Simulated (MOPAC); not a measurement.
# Single-point calculation of CH6GeO2

CH6GeO2, SMILES O[CH2][GeH2][OH], computed with PM6-DH+, closed shell, dispersion DH+, COSMO solvent methanol (MOPAC 23.2.5).

The atoms were displaced at random from an optimised geometry.

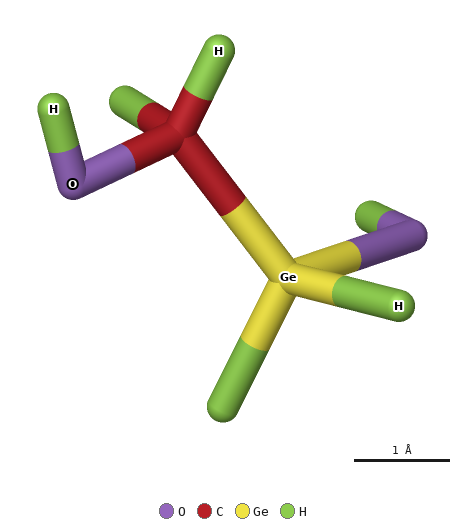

Figure 1. The input geometry (stick view, seen at a tilt). Sticks mark near contacts.

**Input file (calc.py)**
```python
from ase.calculators.mopac import MOPAC
from ase import Atoms

atoms = Atoms(
    ['O', 'C', 'Ge', 'O', 'H', 'H', 'H', 'H', 'H', 'H'],
    positions=[
        [-2.019022, 0.346598, -0.298960],
        [-0.708626, 0.807365, -0.120491],
        [0.368884, -0.722608, 0.442133],
        [2.251799, -0.404978, 0.294908],
        [-2.320301, 1.157458, -0.293929],
        [-0.522719, 1.719975, 0.300945],
        [-0.442764, 1.038922, -1.248224],
        [0.173431, -2.142933, -0.327369],
        [0.482749, -0.888103, 2.070208],
        [2.489988, -0.297457, -0.607874],
    ],
)
mopac = MOPAC(label="job", method="PM6-DH+", task="1SCF GRADIENTS PL EPS=32.6 AUX(PRECISION=6) THREADS=1")
atoms.calc = mopac
energy = atoms.get_potential_energy()
print(f"heat of formation: {energy:.6f} eV")
print("forces (eV/A):")
for sym, f in zip(atoms.get_chemical_symbols(), atoms.get_forces()):
    print(f"{sym:2s} {f[0]:10.5f} {f[1]:10.5f} {f[2]:10.5f}")
print("dipole (e A):", atoms.get_dipole_moment().round(4))
homo, lumo = mopac.get_homo_lumo_levels()
print(f"HOMO {homo:.3f} eV, LUMO {lumo:.3f} eV, gap {lumo - homo:.3f} eV")
```

Run as:
```bash
export ASE_MOPAC_COMMAND="mopac PREFIX.mop > /dev/null 2>&1"
python calc.py
```

**What the program printed**
```
heat of formation: -2.477157 eV
forces (eV/A):
O    -0.00614   -1.86999    0.81132
C     4.48463   -2.59736   -3.24885
Ge    1.07608   -1.99338    2.02015
O    -1.73848   -0.08663   -0.17580
H    -4.32344    2.76954   -0.32198
H    -0.23402    1.55430    1.44824
H     0.36471   -0.09827    0.96530
H     0.15372    1.91402    0.76314
H    -0.35127    0.27317   -1.98418
H     0.57422    0.13460   -0.27733
dipole (e A): [-0.4099  0.2388 -0.3088]
HOMO -10.242 eV, LUMO 0.147 eV, gap 10.389 eV
```

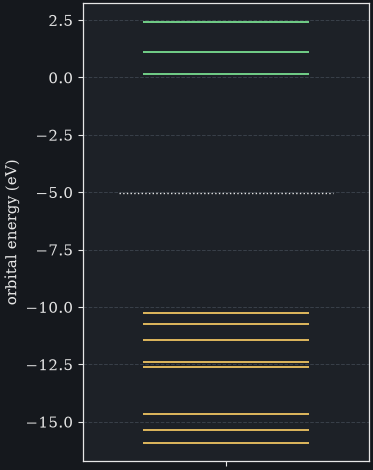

Figure 2. Orbital energies near the frontier; the dotted line parts filled from empty levels, and levels within 0.02 eV of each other stand side by side. Highest filled −10.24 eV, lowest empty 0.15 eV, 10.39 eV apart.

**Key numbers**

```json
{"quantity": "outcome", "value": "converged"}
{"quantity": "total energy", "value": "−31.827985 hartree"}
{"quantity": "dispersion energy", "value": "−0.000629 hartree"}
{"quantity": "heat of formation", "value": "−57.12 kcal/mol"}
{"quantity": "basis functions", "value": "22"}
{"quantity": "largest force", "value": "6.117 eV/Å"}
{"quantity": "HOMO", "value": "−10.24 eV"}
{"quantity": "LUMO", "value": "0.15 eV"}
{"quantity": "dipole moment", "value": "2.72 D"}
{"quantity": "hardware", "value": "1 thread of Intel Xeon (Sapphire Rapids), 16 GiB of memory available, shared host"}
{"quantity": "peak memory", "value": "0.069 GiB"}
```

**Notes**

MOPAC's energies along a path are heats of formation.

The MOPAC run behind this (10 atoms in its input) took 0.18 s on one thread of Intel Xeon Platinum 8488C (Sapphire Rapids). The machine was shared with other jobs.
